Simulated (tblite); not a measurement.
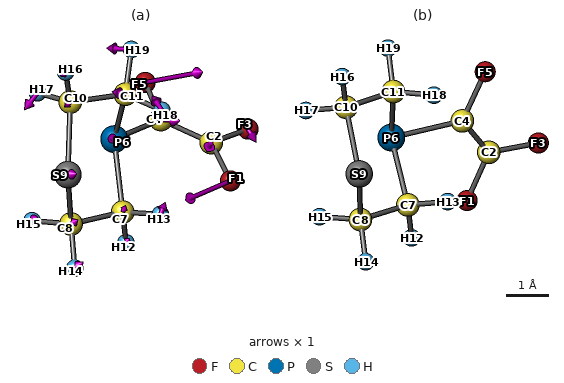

The structure of C₆H₈F₃PS before (left) and after (right) a relaxation, at one scale. The purple arrows give the displacements, at their true length.

The picture is a ball-and-stick view, seen from a free direction.

Theory: GFN2-xTB geometry optimisation, gas phase in tblite 0.8.0. 

Describe what moved and what it gained.

Answer. The atom that moves furthest after the best rigid fit is F5 (2.29 Å). By element the largest moves are F 2.29 Å, H 0.70 Å, C 0.68 Å, S 0.33 Å, P 0.29 Å. Some distances before and after: P6–S9 3.117 → 3.484 Å, C2–F3 1.377 → 1.323 Å, F1–C2 1.377 → 1.330 Å, C10–H17 1.124 → 1.092 Å. Among the angles between lasting bonds that change: C4–P6–C7 114.1° → 98.3°, C8–S9–C10 114.3° → 98.9°, C4–P6–C11 111.7° → 96.7°. Among other motions, torsion angles change about C4–P6 by about 85°. Over 142 geometry steps the energy falls by 32.9 kcal/mol.

Run time: the GFN2-xTB geometry optimisation behind this (19 atoms in its input) took 1.1 s of wall time on one thread of Arm Neoverse V2, with a peak memory of 0.18 GiB. The host was shared, so the time is rough.
